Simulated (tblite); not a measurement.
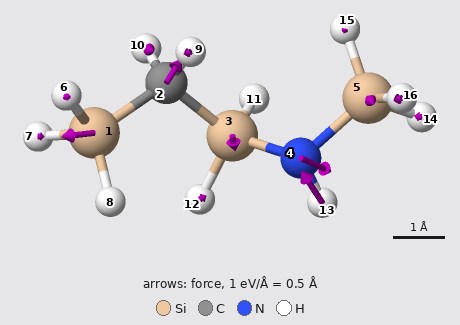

Starting geometry of CH11NSi3 with the computed forces as purple arrows. A ball-and-stick model, seen at a tilt.

Computed with GFN2-xTB geometry optimisation, gas phase in tblite. 

Is this structure relaxed? If not, where do the atoms go?

It isn't relaxed: the largest force vector, on N4, is 2.09 eV/Å. The final displacements have little in common with the starting forces (cosine between the two patterns 0.09). The largest move after the best rigid fit is that of H8, 2.13 Å. By element the largest moves are H 2.13 Å, Si 0.78 Å, N 0.61 Å, C 0.52 Å. Near-neighbour distances that change, for instance: N4–H13 1.067 → 1.007 Å, N4–Si5 1.783 → 1.730 Å, Si1–C2 1.847 → 1.897 Å, Si3–N4 1.762 → 1.735 Å. Among the angles between lasting bonds that change: Si3–N4–Si5 114.0° → 130.0°, Si5–N4–H13 104.6° → 114.0°, Si3–N4–H13 105.9° → 113.9°. Among other motions, groups turn about C2–Si3 by about 40°, Si1–C2 by about 35°. The energy falls by 54.6 kJ/mol in 149 geometry steps. Cost: 1.1 s on 1 thread of Arm Neoverse V1, with other jobs on the host.
